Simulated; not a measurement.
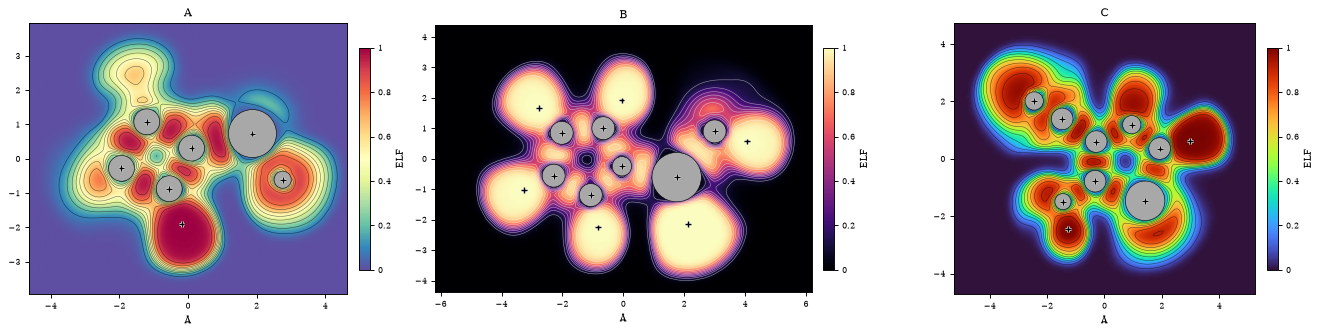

The electron localisation function of 3 systems, each on a plane through atoms (crosses mark nuclei in the plane; grey discs cover the cores).

Method: isolated molecule in a Gaussian basis; Kohn-Sham density functional theory, functional PBE0.

System 1: C$_{4}$H$_{2}$N$_{2}$OSe (SMILES N#Cc1nc[se]c1O), the molecular plane. Geometry: PBE0-D3(BJ)/def2-SVP.

```csv
atom,x (Å),y (Å),z (Å)
C,-1.3794,0.2382,-0.1938
C,-0.3642,1.2393,-0.2012
C,1.5043,2.1619,0.5750
C,-0.3719,2.2853,-1.1058
N,-2.2138,-0.5667,-0.2031
N,0.6689,1.2006,0.6992
O,-1.3047,2.4559,-2.0349
Se,1.1098,3.3895,-0.8100
H,2.3907,2.3028,1.1978
H,-1.1413,3.2386,-2.5712
```

System 2: C$_{4}$H$_{4}$F$_{4}$Si, the plane of atoms C4, Si9 and F8. Geometry: B3LYP-D3(BJ)/def2-SVP.

```xyz
13

C    -1.6481    0.8985    0.0731
C    -0.7676    2.0135   -0.5732
C     0.1888    1.7252    0.5641
C    -0.5142    0.6870    1.0708
F    -1.9579   -0.1657   -0.7349
F    -1.4261   -0.4484    3.5133
F     0.0313   -1.9597    2.0240
F     1.1160    0.0359    3.2657
Si   -0.2004   -0.4370    2.4745
H    -2.5822    1.2681    0.5295
H    -0.3955    1.7119   -1.5649
H    -1.1981    3.0267   -0.6377
H     1.1115    2.2131    0.8909
```

System 3: C$_{5}$H$_{8}$AlN (SMILES [CH3][AlH][n]1cccc1), the plane of atoms N7, Al6 and H11. Geometry: B3LYP/def2-SVP.

```xyz
15

C    -3.0179   -0.7860   -0.4275
C     0.6332   -0.7203   -0.6144
C     2.0036   -0.6859   -0.4930
C     2.2971   -0.5818    0.9043
C     1.0916   -0.5577    1.5669
Al   -1.7406   -0.6509    1.0427
N     0.0502   -0.6423    0.6466
H    -4.0622   -0.7530   -0.0770
H    -2.8844   -1.7282   -0.9878
H    -2.8833    0.0338   -1.1547
H    -2.0753   -0.5463    2.5828
H     0.0173   -0.7952   -1.5099
H     2.7211   -0.7301   -1.3112
H     3.2830   -0.5307    1.3642
H     0.8845   -0.4862    2.6341
```

Which map belongs to which system?

Answer. Panel A is system 2, C$_{4}$H$_{4}$F$_{4}$Si: the plane holds C, F, Si and H. C–C (1.35 Å): the ELF peaks at about 0.90 between the atoms; a covalent bond. Panel B is system 3, C$_{5}$H$_{8}$AlN: the plane holds C, Al, N and H. C–C (1.38 Å): the ELF peaks at about 0.95 between the atoms (localised, covalent bonding). Panel C is system 1, C$_{4}$H$_{2}$N$_{2}$OSe: the plane holds C, N, O, Se and H. C–N (1.16 Å): the ELF peaks at about 0.85 between the atoms (a multiple bond).

Cost: 3 timed runs behind this (inputs of 10 to 15 atoms) took 5.7 to 7.8 s of wall time each, on 4 threads of Arm Neoverse V1. Launch command: `dft run input.yaml --threads 4 --pin off --max-ram 7830MiB --events-out events.jsonl --progress --plain --runs-dir runs`. The hosts were shared, and the program was a development build.
